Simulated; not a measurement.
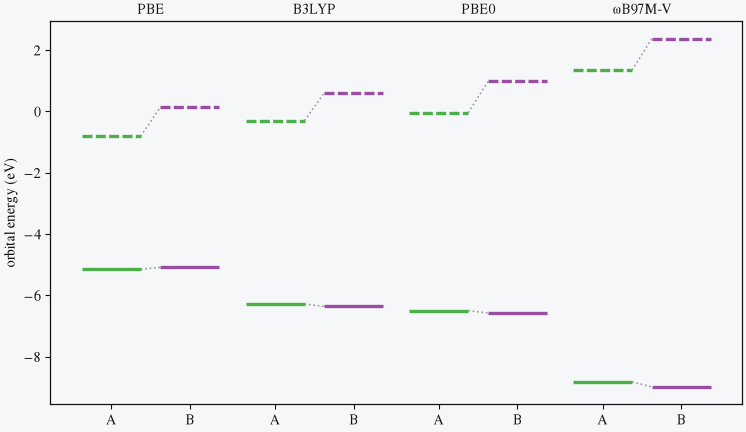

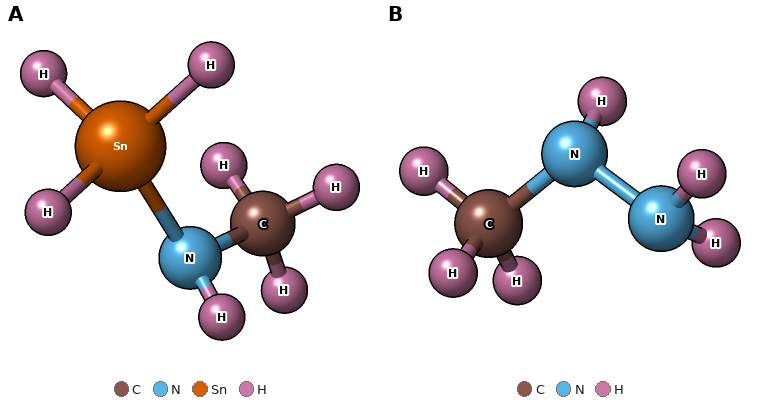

One change: A, CH₇NSn (SMILES C[NH][SnH3]), becomes B, CH₆N₂ (SMILES CNN). SnH₃ on N is replaced by NH₂. HOMO (solid) and LUMO (dashed) computed in def2-TZVPP at PBE0-D4/def2-TZVP geometries, both minima by their frequencies, gas phase. Empty levels above zero depend strongly on the basis.

Q: What does the change do to HOMO and LUMO?

A: PBE: the HOMO rises by 0.06 eV, the LUMO rises by 0.95 eV, and the separation goes from 4.34 to 5.23 eV. B3LYP: the HOMO falls by 0.08 eV, the LUMO rises by 0.90 eV, and the separation goes from 5.98 to 6.96 eV. PBE0: the HOMO falls by 0.08 eV, the LUMO rises by 1.02 eV, and the separation goes from 6.46 to 7.55 eV. ωB97M-V: the HOMO falls by 0.16 eV, the LUMO rises by 1.02 eV, and the separation goes from 10.17 to 11.35 eV.

Q: Do the functionals agree on the effect?

A: Not on every direction; the HOMO shift lies between −0.16 and 0.06 eV and the LUMO shift between 0.90 and 1.02 eV, while the separations themselves differ by up to 6.1 eV between functionals.

Caveats: core potentials past krypton; spin-orbit coupling is left out, and with Sn it can shift these values.
